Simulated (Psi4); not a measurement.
Single-point calculation of BH4 (charge −1)

- system: BH4, charge −1, SMILES [BH4-]
- method: SCS-DLPNO-MP2/def2-SVPD, RHF (Psi4 1.11)

The geometry comes from this level: GFN2-xTB.

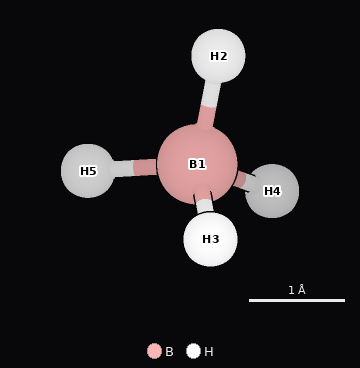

The input geometry (ball-and-stick view, seen at a tilt; atoms are numbered from 1 in the order of the input). Bond lengths as drawn: B–H 1.23 Å.

Input (run.py)
```python
import psi4

psi4.set_memory('1600 MB')
psi4.set_num_threads(1)
psi4.core.set_output_file('psi4.out', False)

with open('bh4.xyz') as f:
    atoms = ''.join(f.readlines()[2:])
m = psi4.geometry('-1 1\n' + atoms + 'symmetry c1\nno_reorient\nno_com')

psi4.set_options({
    'basis': 'def2-SVPD',
    'reference': 'rhf',
    'freeze_core': True,
    'pno_convergence': 'loose',
    'scf_type': 'df',
})

E, wfn = psi4.energy("scs-dlpno-mp2", return_wfn=True)
print('E =', round(E, 9))
```

File bh4.xyz
```
5
BH4
B      0.000100     0.000170    -0.000110
H      0.683660     0.997010     0.217690
H      0.726340    -0.988490    -0.067070
H     -0.600410     0.139700    -1.063360
H     -0.809690    -0.148380     0.912850
```

Hardware: 1 thread of Intel Xeon (Sapphire Rapids), 16 GiB of memory available, shared host.

Run as:
```bash
python run.py
```

Log
```
=> Loading Basis Set <=

    Name: DEF2-SVPD
    Role: ORBITAL
    Keyword: BASIS

         ---------------------------------------------------------
                                   SCF
                              RHF Reference
                        1 Threads,   1525 MiB Core
         ---------------------------------------------------------

  ==> Geometry <==

    Molecular point group: c1
    Full point group: C1

    Geometry (in Angstrom), charge = -1, multiplicity = 1:

       Center              X                  Y                   Z               Mass
    ------------   -----------------  -----------------  -----------------  -----------------
         B            0.000100000000     0.000170000000    -0.000110000000    11.009305360000
         H            0.683660000000     0.997010000000     0.217690000000     1.007825032230
         H            0.726340000000    -0.988490000000    -0.067070000000     1.007825032230
         H           -0.600410000000     0.139700000000    -1.063360000000     1.007825032230
         H           -0.809690000000    -0.148380000000     0.912850000000     1.007825032230

  Running in c1 symmetry.

  Rotational constants: A =      4.15722  B =      4.15357  C =      4.15192 [cm^-1]
  Rotational constants: A = 124630.37197  B = 124521.02167  C = 124471.48675 [MHz]
  Nuclear repulsion =   10.195336356447260

  Charge       = -1
  Multiplicity = 1
  Electrons    = 10
  Nalpha       = 5
  Nbeta        = 5

  ==> Algorithm <==

  SCF Algorithm Type is DF.
  DIIS enabled.
  MOM disabled.
  Fractional occupation disabled.
  Guess Type is SAD.
  Energy threshold   = 1.00e-08
  Density threshold  = 1.00e-08
  Integral threshold = 1.00e-12

  ==> Primary Basis <==

  Basis Set: DEF2-SVPD
    Blend: DEF2-SVPD
    Number of shells: 24
    Number of basis functions: 52
    Number of Cartesian functions: 54
    Spherical Harmonics?: true
    Max angular momentum: 2

   => Loading Basis Set <=

    Name: (DEF2-SVPD AUX)
    Role: JKFIT
    Keyword: DF_BASIS_SCF

  ==> Integral Setup <==

  DFHelper Memory: AOs need 0.004 GiB; user supplied 1.118 GiB.
  SCF_SUBTYPE=INCORE selected. In-core MEM_DF algorithm will be used.
  Using in-core AOs.

  ==> MemDFJK: Density-Fitted J/K Matrices <==

    J tasked:                   Yes
    K tasked:                   Yes
    wK tasked:                   No
    Memory [MiB]:              1144
    Algorithm:                 Core
    Schwarz Cutoff:           1E-12
    Mask sparsity (%):       0.0000
    Fitting Condition:        1E-10

   => Auxiliary Basis Set <=

  Basis Set: (DEF2-SVPD AUX)
    Blend: DEF2-UNIVERSAL-JKFIT
    Number of shells: 49
    Number of basis functions: 147
    Number of Cartesian functions: 169
    Spherical Harmonics?: true
    Max angular momentum: 4

  Minimum eigenvalue in the overlap matrix is 4.2194990478E-04.
  Reciprocal condition number of the overlap matrix is 6.2412276832E-05.
    Using symmetric orthogonalization.

  ==> Pre-Iterations <==

  SCF Guess: Superposition of Atomic Densities via on-the-fly atomic UHF (no occupation information).

   -------------------------
    Irrep   Nso     Nmo
   -------------------------
     A         52      52
   -------------------------
    Total      52      52
   -------------------------

  ==> Iterations <==

                           Total Energy        Delta E     RMS |[F,P]|

   @DF-RHF iter SAD:   -26.28923164351709   -2.62892e+01   0.00000e+00
   @DF-RHF iter   1:   -26.88338234267774   -5.94151e-01   5.72025e-03 DIIS/ADIIS
   @DF-RHF iter   2:   -26.95024521018427   -6.68629e-02   1.90014e-03 DIIS/ADIIS
   @DF-RHF iter   3:   -26.95710443241387   -6.85922e-03   2.77182e-04 DIIS/ADIIS
   @DF-RHF iter   4:   -26.95748086669070   -3.76434e-04   3.37735e-05 DIIS
   @DF-RHF iter   5:   -26.95748773301694   -6.86633e-06   3.14609e-06 DIIS
   @DF-RHF iter   6:   -26.95748778738120   -5.43643e-08   2.37890e-07 DIIS
   @DF-RHF iter   7:   -26.95748778762521   -2.44004e-10   2.90595e-08 DIIS
   @DF-RHF iter   8:   -26.95748778762924   -4.03588e-12   2.00247e-09 DIIS
  Energy and wave function converged.

  ==> Post-Iterations <==

    Orbital Energies [Eh]
    ---------------------

    Doubly Occupied:

       1A     -7.292772     2A     -0.444873     3A     -0.188563
       4A     -0.188452     5A     -0.188271

    Virtual:

       6A      0.226102     7A      0.374846     8A      0.374913
       9A      0.381550    10A      0.381562    11A      0.381578
      12A      0.445051    13A      0.445086    14A      0.445142
      15A      0.492148    16A      0.603230    17A      0.603315
      18A      0.603373    19A      0.642462    20A      0.642514
      21A      0.642518    22A      0.647774    23A      0.698013
      24A      0.698064    25A      0.740701    26A      0.740773
      27A      0.740938    28A      1.009200    29A      1.009258
      30A      1.009452    31A      1.034639    32A      1.376971
      33A      1.377140    34A      1.377378    35A      1.499793
      36A      1.710358    37A      1.710396    38A      2.024277
      39A      2.025120    40A      2.025404    41A      2.160681
      42A      2.160795    43A      2.160843    44A      2.550014
      45A      2.550477    46A      2.550698    47A      2.843327
      48A      2.844149    49A      3.075124    50A      3.155532
      51A      3.156151    52A      3.157097

    Final Occupation by Irrep:
              A
    DOCC [     5 ]
    NA   [     5 ]
    NB   [     5 ]

  @DF-RHF Final Energy:   -26.95748778762924

   => Energetics <=

    Nuclear Repulsion Energy =             10.1953363564472603
    One-Electron Energy =                 -57.6997857379078170
    Two-Electron Energy =                  20.5469615938313162
    Total Energy =                        -26.9574877876292440

Computation Completed

Properties will be evaluated at   0.000000,   0.000000,   0.000000 [a0]

Properties computed using the SCF density matrix

 Multipole Moments:

 ------------------------------------------------------------------------------------
     Multipole            Electronic (a.u.)      Nuclear  (a.u.)        Total (a.u.)
 ------------------------------------------------------------------------------------

 L = 1.  Multiply by 2.5417464519 to convert [e a0] to [Debye]
 Dipole X            :          0.0002641            0.0007559            0.0010200
 Dipole Y            :         -0.0009541            0.0013039            0.0003498
 Dipole Z            :          0.0007503           -0.0008315           -0.0000812
 Magnitude           :                                                    0.0010813

 ------------------------------------------------------------------------------------

	total time  =          0 seconds =       0.00 minutes

  //>>>>>>>>>>>>>>>>>>>>>>>>>>>>>>>>>>>//
  //             DLPNO-MP2             //
  //<<<<<<<<<<<<<<<<<<<<<<<<<<<<<<<<<<<//

   => Loading Basis Set <=

    Name: (DEF2-SVPD AUX)
    Role: RIFIT
    Keyword: DF_BASIS_MP2

   --------------------------------------------
                     DLPNO-MP2
   --------------------------------------------

  DLPNO convergence set to LOOSE.

  Detailed DLPNO thresholds and cutoffs:
    T_CUT_DO     = 2.000e-02
    T_CUT_PNO    = 1.000e-07
    T_CUT_DO_IJ  = 1.000e-05
    T_CUT_PRE    = 1.000e-06
    T_CUT_DO_PRE = 3.000e-02
    T_CUT_MKN    = 1.000e-03
    T_CUT_CLMO   = 1.000e-04
    T_CUT_CPAO   = 1.000e-04
    S_CUT        = 1.000e-08
    F_CUT        = 1.000e-05

  ==> Boys Localizer <==

    Convergence =   1.000E-12
    Maxiter     =        1000

    Iteration                   Metric       Residual
    @Boys    0   1.9611347479422823E+00              -
    @Boys    1   1.2849203198974060E+01   5.551923E+00
    @Boys    2   1.4187659803326120E+01   1.041665E-01
    @Boys    3   1.4209422378054615E+01   1.533909E-03
    @Boys    4   1.4209555131836472E+01   9.342659E-06
    @Boys    5   1.4209555278125908E+01   1.029515E-08
    @Boys    6   1.4209555278686492E+01   3.945123E-11
    @Boys    7   1.4209555278690644E+01   2.921517E-13

    Boys Localizer converged.

  ==> Forming Local MO Domains <==

    Auxiliary BFs per Local MO:
      Average =  156 AUX BFs (5 atoms)
      Min     =  156 AUX BFs (5 atoms)
      Max     =  156 AUX BFs (5 atoms)

    Projected AOs per Local MO:
      Average =   52 PAOs (5 atoms)
      Min     =   52 PAOs (5 atoms)
      Max     =   52 PAOs (5 atoms)

    Local MOs per Local MO:
      Average =    4 LMOs
      Min     =    4 LMOs
      Max     =    4 LMOs

    Screened 0 of 16 LMO pairs (0.00 %)
             0 pairs met overlap criteria
             4 pairs met energy criteria

    Screened LMO pair energy =  0.000000000000

  ==> Merging LMO Domains into LMO Pair Domains <==

    Auxiliary BFs per Local MO pair:
      Average =  156 AUX BFs (5 atoms)
      Min     =  156 AUX BFs (5 atoms)
      Max     =  156 AUX BFs (5 atoms)

    Local MOs per Local MO pair:
      Average =    4 LMOs
      Min     =    4 LMOs
      Max     =    4 LMOs

    Projected AOs per Local MO pair:
      Average =   52 PAOs (5 atoms)
      Min     =   52 PAOs (5 atoms)
      Max     =   52 PAOs (5 atoms)

    Coefficient sparsity in AO -> LMO transform:   0.00 %
    Coefficient sparsity in AO -> PAO transform:   0.00 %
    Coefficient sparsity in combined transforms:   0.00 %

    Storing transformed LMO/PAO integrals in sparse format.
    Required memory: 0.000 GiB (0.00 % reduction from dense format)

  ==> Transforming 3-Index Integrals to LMO/PAO basis <==

  ==> Forming Pair Natural Orbitals <==

    Natural Orbitals per Local MO pair:
      Avg:  34 NOs
      Min:  33 NOs
      Max:  35 NOs

    PNO truncation energy = -0.000016130509

  ==> Local MP2 <==

    E_CONVERGENCE = 1.00e-06
    R_CONVERGENCE = 1.00e-06

                     Corr. Energy    Delta E     Max R
  @LMP2 iter   0:  -0.142501786847 -1.425e-01  2.802e-04
  @LMP2 iter   1:  -0.143105527609 -6.037e-04  4.619e-05
  @LMP2 iter   2:  -0.143115411450 -9.884e-06  4.071e-06
  @LMP2 iter   3:  -0.143115556910 -1.455e-07  3.722e-07

  Total DLPNO-MP2 Correlation Energy:  -0.143131687419
    MP2 Correlation Energy:            -0.143115556910
    LMO Truncation Correction:          0.000000000000
    PNO Truncation Correction:         -0.000016130509

	total time  =          0 seconds =       0.00 minutes
```

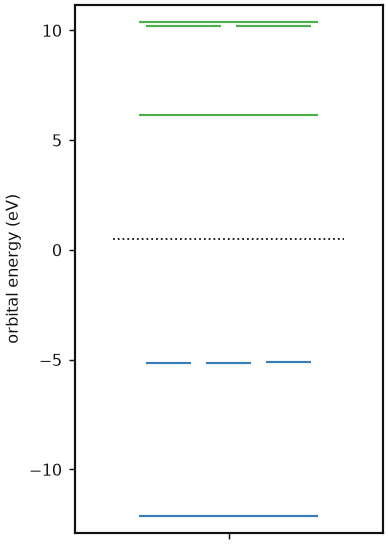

Orbital energies near the frontier (SCF reference); the dotted line parts filled from empty levels, and levels within 0.02 eV of each other stand side by side. Highest filled −5.12 eV, lowest empty 6.15 eV, 11.27 eV apart.

Key numbers

```json
{"quantity": "outcome", "value": "converged"}
{"quantity": "total energy", "value": "−27.110651 hartree"}
{"quantity": "SCF energy", "value": "−26.957488 hartree"}
{"quantity": "MP2 energy", "value": "−27.100619 hartree"}
{"quantity": "correlation energy", "value": "−0.153163 hartree"}
{"quantity": "basis functions", "value": "52"}
{"quantity": "HOMO of the SCF reference", "value": "−5.12 eV"}
{"quantity": "LUMO of the SCF reference", "value": "6.15 eV"}
{"quantity": "wall time", "value": "1.9 s"}
{"quantity": "peak memory", "value": "0.19 GiB"}
```
